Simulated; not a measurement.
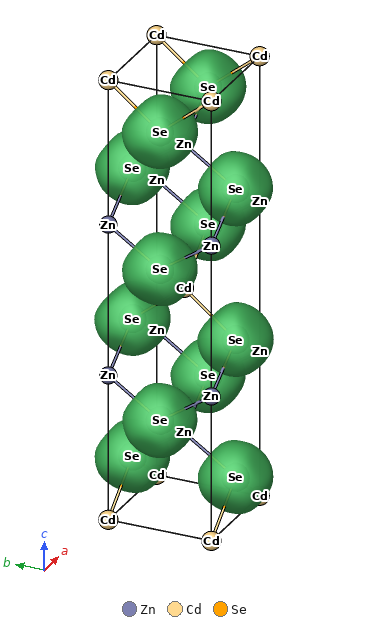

The picture shows: Zn$_{2}$CdSe$_{3}$. Isosurface of the electron localisation function at 0.6 (green), seen at an oblique angle. Core shells and regions of very low density are left out. Sticks mark near contacts.

Space group I-4m2; a generated structure, not necessarily the stable one.

The calculation used DFT PBE, scalar-relativistic, plane waves, PAW.

In a PAW calculation such maps are meaningful between the atoms, not at the nuclei.

```
CELL_PARAMETERS angstrom
4.14471 0.00000 0.00000
0.00000 4.14471 0.00000
0.00000 0.00000 17.79720
ATOMIC_POSITIONS crystal
Zn 0.50000 0.50000 0.17152
Zn 0.00000 0.00000 0.67152
Zn 0.00000 0.00000 0.32848
Zn 0.50000 0.50000 0.82848
Cd 0.00000 0.00000 0.00000
Cd 0.50000 0.50000 0.50000
Se 0.00000 0.50000 0.25000
Se 0.50000 0.00000 0.75000
Se 0.50000 0.00000 0.09361
Se 0.00000 0.50000 0.59361
Se 0.50000 0.00000 0.40639
Se 0.00000 0.50000 0.90639
```

> Identify the bonds, lone pairs and shells in this picture.

The surface consists of six regions wrapped around Se (the valence shell of each), counted in one cell of 12 atoms. Regions shared between cells count once.

Values along some short contacts:
Zn–Se (2.49 Å): the ELF is about 0.60 at the midpoint. Cd–Se (2.66 Å): the ELF is about 0.40 at the midpoint and 0.15 at its lowest between the atoms.

Run time: the PBE cell relaxation behind this (6 atoms in its input) took 11 min of wall time on one thread of Intel Xeon at 2.5 GHz (Skylake/Cascade Lake), with a peak memory of 0.9 GiB. The command was `dft run input.yaml --threads 1 --pin off --max-ram 2560MiB --backend cpu --events-out ev --progress --plain --runs-dir out`. The host was shared, and the program was a development build.
